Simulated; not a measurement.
**C4H5NS (SMILES Sc1cc[nH]c1): density, localisation and related maps**

| atom | x (Å) | y (Å) | z (Å) |
| --- | --- | --- | --- |
| S | 2.5830 | -0.0152 | 0.4548 |
| C | 0.8101 | -0.0066 | 0.2320 |
| C | -0.0156 | 1.0950 | 0.3046 |
| C | -1.2922 | 0.6241 | 0.0673 |
| N | -1.2646 | -0.7062 | -0.1429 |
| C | 0.0180 | -1.0993 | -0.0436 |
| H | 2.8091 | 0.2060 | -0.9166 |
| H | 0.2751 | 2.1175 | 0.5054 |
| H | -2.1931 | 1.2231 | 0.0494 |
| H | -2.0858 | -1.3182 | -0.3453 |
| H | 0.3560 | -2.1201 | -0.1652 |

Level of theory: SCF PBE, Gaussian basis.

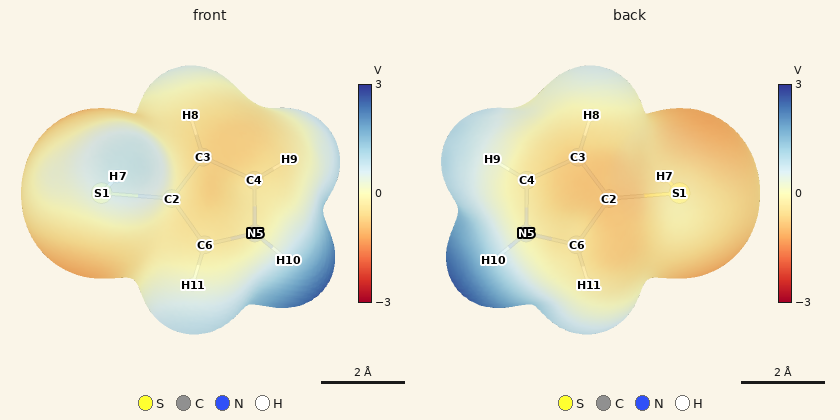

Figure 1. The molecular electrostatic potential painted on the density surface at 0.002 e/bohr³, seen from the front and from behind; the colour scale runs from red (negative) to blue (positive).

Question: Where is the surface potential most negative and most positive?

Answer: The most negative region (about −1.2 V) lies over S1, the most positive (about +2.6 V) over H10.

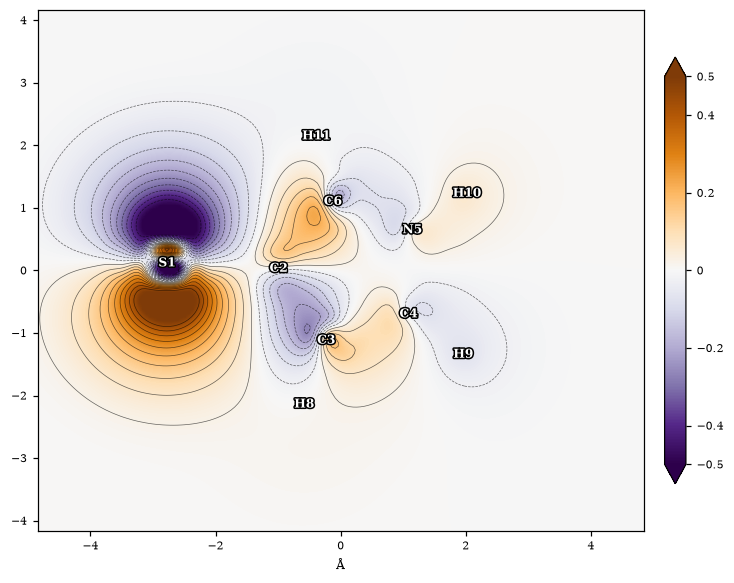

Figure 2. The HOMO−1 on the plane of atoms S1, C2 and C3 (values in Å⁻³ᐟ²; the overall sign is arbitrary).

Question: Describe this orbital and give its energy.

Answer: It lies mainly on S1 (about 85 %); largely a lone pair of S1. Its energy is −5.26 eV.

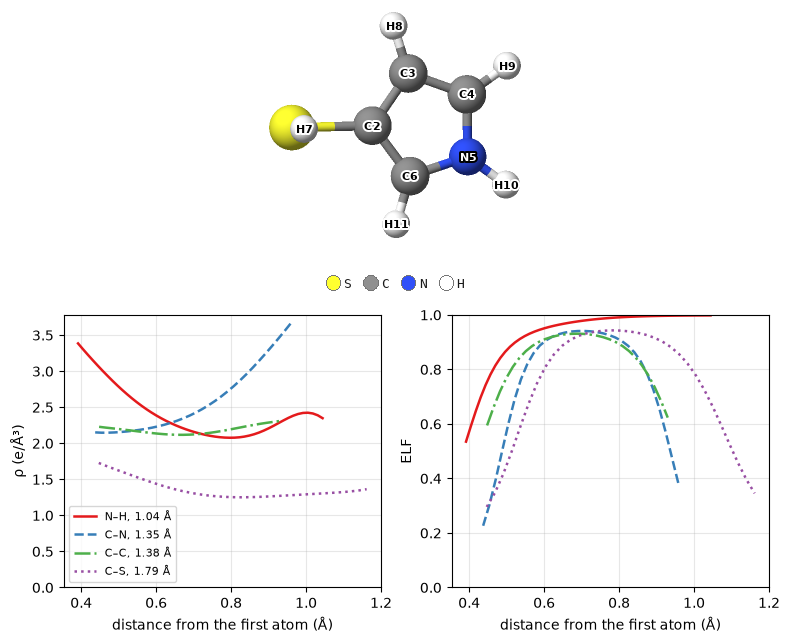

Figure 3. Total electron density and electron localisation function along straight lines between neighbouring atoms. The curves leave out the atomic cores. The structure is drawn too.

Question: What can be read from the curves?

Answer: N–H (1.04 Å): ρ at the midpoint is about 2.7 e/Å³; the ELF climbs to about 1 towards the hydrogen, as it does in any bond to H (a covalent bond by its length).
C–N (1.35 Å): ρ is about 2.3 e/Å³ halfway; the ELF peaks at about 0.95 between the atoms: a covalent bond.
C–C (1.38 Å): ρ is about 2.1 e/Å³ halfway; the ELF peaks at about 0.95 between the atoms (localised, covalent bonding).
C–S (1.79 Å): ρ at the midpoint is about 1.3 e/Å³; the ELF peaks at about 0.95 between the atoms: a shared electron pair.

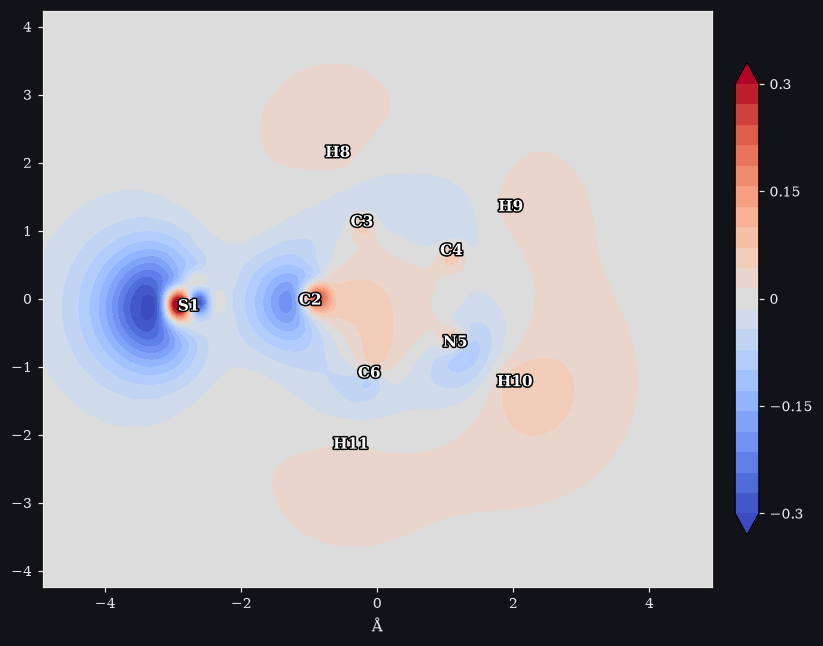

Figure 4. The LUMO on the plane of atoms C3, C4 and N5 (values in Å⁻³ᐟ²; the overall sign is arbitrary).

Question: Where does this orbital lie, and at what energy?

Answer: By Hirshfeld shares it lies mainly on S1 (about 30 %), H7 (about 25 %), C6 (about 15 %), C2 (about 10 %) and N5 (about 10 %). Its energy is −0.23 eV.

Time and hardware: the run behind this (11 atoms in its input) took 3.3 s of wall time on one thread of Arm Neoverse V1. The host was shared with other jobs. The program was a development build.
